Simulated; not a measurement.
SnSe$_{2}$ (slab)

Input

```
crystal:
  lattice:
    - [3.7530366427, 0.0, 0.0]
    - [-1.8765183213, 3.2502250739, 0.0]
    - [0.0, 0.0, 32.0]
  atoms:
    - { symbol: Sn, position: [0.0, 0.0, 0.5] }
    - { symbol: Se, position: [0.3333333333, 0.6666666667, 0.5538707732] }
    - { symbol: Se, position: [0.3333333333, 0.6666666667, 0.4461292268] }
  periodic: [true, true, false]
basis:
  ecutwfc: 420
kpoints:
  mp_grid: { grid: [12, 12, 1] }
  band_path:
    path:
      - [0, 0, 0]
      - [0.5, 0, 0]
      - [0.3333333333333, 0.3333333333333, 0]
      - [0, 0, 0]
    npoints: 8
hamiltonian:
  xc: pbe
  dispersion: d3bj
scf:
  occupations: { method: gaussian, width: 0.1 }
output:
  forces: true
  stress: true
  eigenvalues: true
  write_density: true
  write_potential: true
  elf: true
  volumetric_format: npy
efield:
  axis: 3
  amplitude: 0.35
```

Run with:

```sh
dft run input.yaml --threads 1 --pin off --max-ram 2560MiB --backend cpu --events-out ev --progress --plain --runs-dir out
```

Theory: DFT PBE+D3(BJ), scalar-relativistic, plane waves, PAW.

What will maps of the valence pseudo-density show?

Sn–Se (2.77 Å): ρ is about 0.36 e/Å³ halfway.

Does the calculation make it a metal, or give it a gap?

It is gapless in this calculation (a metal or semimetal).

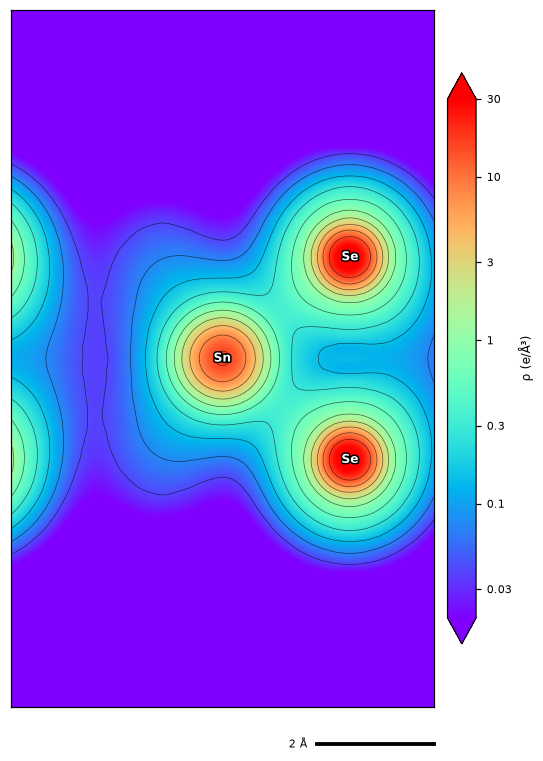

Computed valence pseudo-density on the (110) plane of the calculation cell, a cut from vacuum to vacuum. 

Core electrons are frozen (PAW), and the valence fields are smoothed inside the atomic spheres.

The PBE+D3(BJ) single point behind this (3 atoms in its input) took 30 s of wall time on one thread of AMD EPYC 7R13 (Zen 3), with a peak memory of 0.63 GiB. The host was shared, and the program was a development build.
